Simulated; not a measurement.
# The band structure of 1T-CdBr₂ monolayer

1T-CdBr₂ monolayer, with a = 3.995 Å in the plane. These bands were calculated with the PBE functional (a plane-wave cutoff of 420 eV and 12 × 12 × 1 k-points). Zero is the top of the valence band.

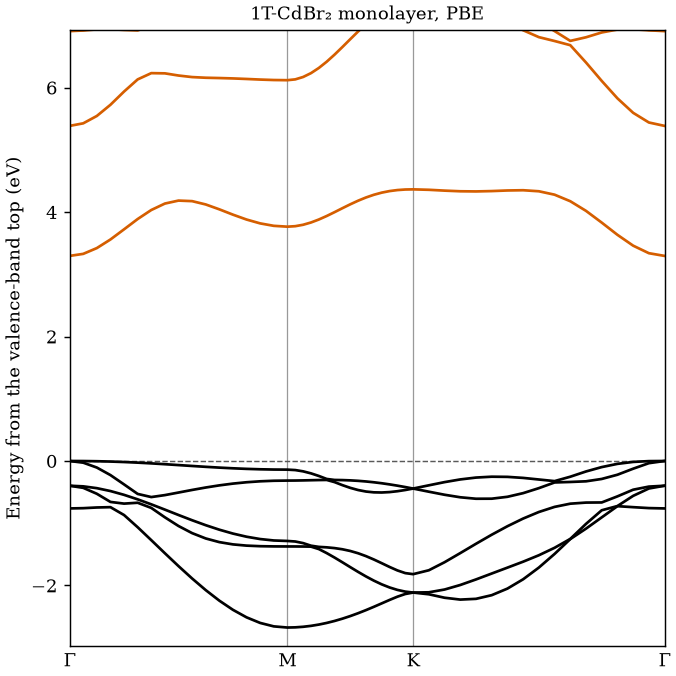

Both band edges lie at Γ on this path. The gap is 3.30 eV and direct on this path, to within 0.01 eV. The top valence bands (5 of them) reach down to −2.7 eV. PBE as a rule gives too small a gap, so the measured one is probably larger. The run leaves out spin–orbit coupling, which splits some of these bands by up to a few tenths of an eV.

The run (SCF, bands and DOS, PBE-D3(BJ), CdBr2, 3 atoms, k-mesh 12×12×1, cutoff 420 eV) took 11 s on 4 threads of Arm Neoverse V1, shared host.
